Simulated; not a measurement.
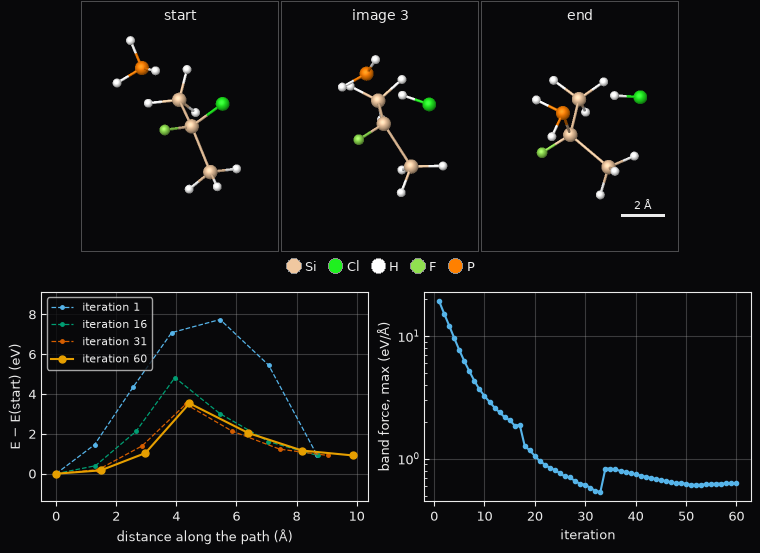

A search for the minimum-energy path of Si₃PH₉ClF, made up at the start of Si₃H₆ClF and PH$_{3}$ by the nudged elastic band. Images are numbered from 0 (start) to 6 (end). The plot follows the band through its iterations. A ball-and-stick model, seen from a free direction.

Computed with RKS BHLYP-D4/6-31G*. Run with 5 movable images; climbing image; force threshold 0.05 eV/Å; iteration limit 60; optimiser L-BFGS; largest step 0.02 Å; starting path through a guess of the saddle point.

### Judge this run.

The result isn't final. The band hadn't converged when the run stopped after 60 iterations. The largest component of the band force went from 19 to 0.63 eV/Å. The barrier read from it is provisional: over the last two iterations the highest image moved from 3.51 eV to 3.54 eV. The step length is far from the usual. The first iteration put the highest image at 7.74 eV. The highest point, image 3, lies 3.54 eV above the start and 2.62 eV above the end; the end is at +0.92 eV relative to the start.

Limits of the set-up: the start holds two separate molecules, 3.1 Å apart at their closest, whose relative position is a soft coordinate.

Cost: 17 min on 4 threads of Arm Neoverse V1 (shared host), peak memory 0.41 GiB.
